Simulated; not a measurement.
# CoFe/AlN/CoFe, plane by plane

A film of AlN between CoFe on both sides, with empty space beyond the electrodes. The atoms were relaxed with PBE.

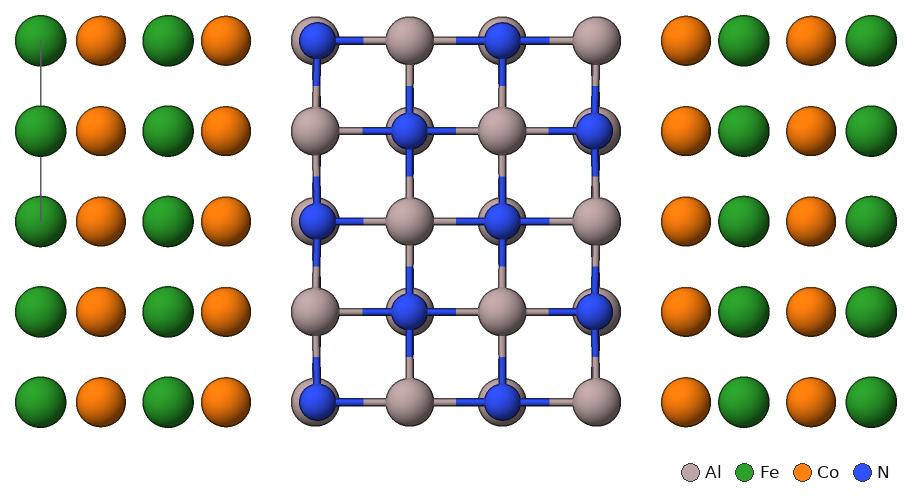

AlN has the rock-salt structure here. Left to right the picture shows four planes of CoFe, four planes that hold Al and N, and four planes of CoFe. From its first to its last plane the AlN film measures 6.20 Å. On both sides the electrode's nearest plane stands 2.01 Å away. To share one net in the plane, the materials are stretched (+) or compressed (−) along the interface: AlN by −1.3 %.

```
plane         atoms  distance to the next (Å)
    1          2 Fe                      1.34
    2          2 Co                      1.49
    3          2 Fe                      1.29
    4          2 Co                      2.01
    5  2 N and 2 Al                      2.07
    6  2 N and 2 Al                      2.06
    7  2 N and 2 Al                      2.07
    8  2 N and 2 Al                      2.01
    9          2 Co                      1.29
   10          2 Fe                      1.49
   11          2 Co                      1.34
   12          2 Fe
```

Cost of the run (relaxation of atoms, PBE, spin-polarised, AlFeCoN, 32 atoms, k-mesh 6×6×1, cutoff 420 eV): 16 s of wall time on 1 × NVIDIA GB200 with 8 threads of Arm Neoverse V2, shared host.
